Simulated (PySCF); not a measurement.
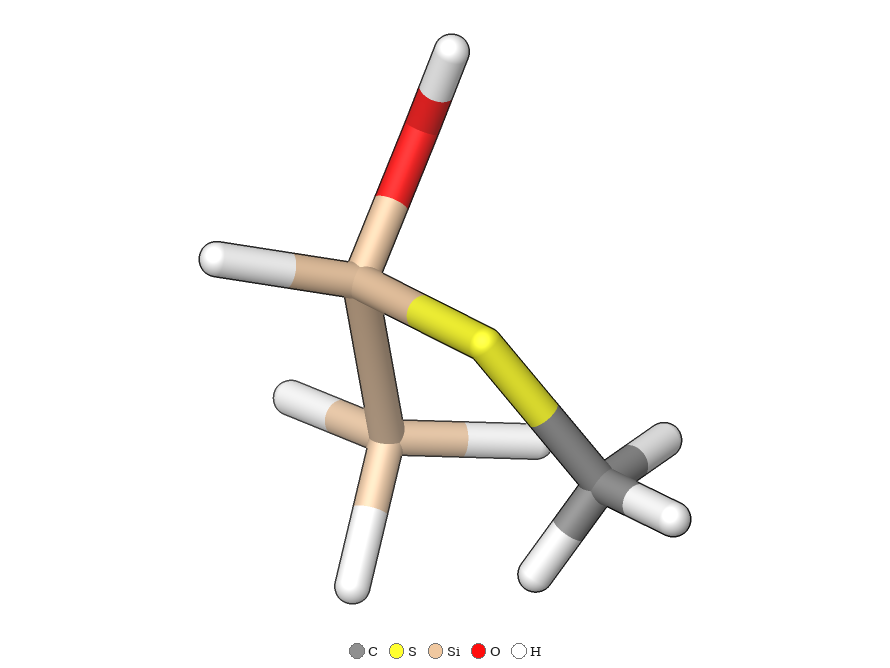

Rendered structure (stick style).

Geometry: an image of a reaction path computed with GFN2-xTB, not a minimum.

Description:

The molecule is CH8OSSi2. Its SMILES string is `CS[Si@@H](O)[SiH3]`. It has no ring. Among its groups: Si–H bond, Si–O bond. Coordination: 1 C tetrahedral; 1 S bent; 2 Si tetrahedral; 1 O bent.

Cost: the PBE0/pcSseg-1 NMR shielding run behind this (13 atoms in its input) took 12 s of wall time on one thread of Arm Neoverse V1, with a peak memory of 0.73 GiB. The host was shared with other jobs, which can slow a run.
